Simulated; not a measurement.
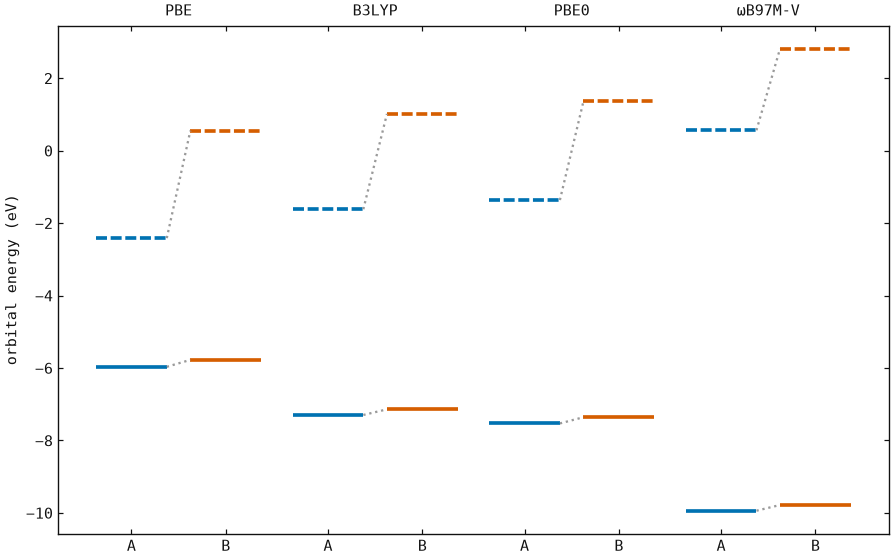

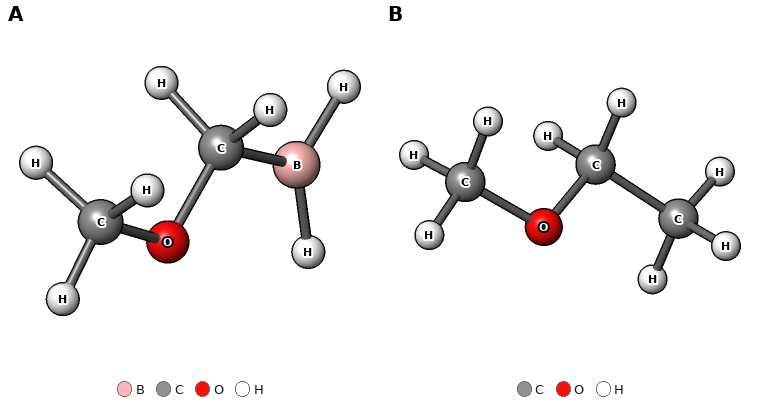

One change: A, C₂H₇BO (SMILES BCOC), becomes B, C₃H₈O (SMILES CCOC). BH₂ on C is replaced by CH₃. HOMO (solid) and LUMO (dashed) computed in def2-TZVPP at PBE0-D4/def2-TZVP geometries, both minima by their frequencies, gas phase. Empty levels above zero depend strongly on the basis.

> What does the change do to HOMO and LUMO?

PBE: the HOMO rises by 0.19 eV, the LUMO rises by 2.97 eV, and the separation goes from 3.55 to 6.33 eV. B3LYP: the HOMO rises by 0.16 eV, the LUMO rises by 2.63 eV, and the separation goes from 5.68 to 8.16 eV. PBE0: the HOMO rises by 0.17 eV, the LUMO rises by 2.73 eV, and the separation goes from 6.17 to 8.73 eV. ωB97M-V: the HOMO rises by 0.16 eV, the LUMO rises by 2.25 eV, and the separation goes from 10.50 to 12.60 eV.

> Do the functionals agree on the effect?

They agree on the direction for both levels; the HOMO shift lies between 0.16 and 0.19 eV and the LUMO shift between 2.25 and 2.97 eV, while the separations themselves differ by up to 7.0 eV between functionals.

Note: one conformer of each flexible molecule.
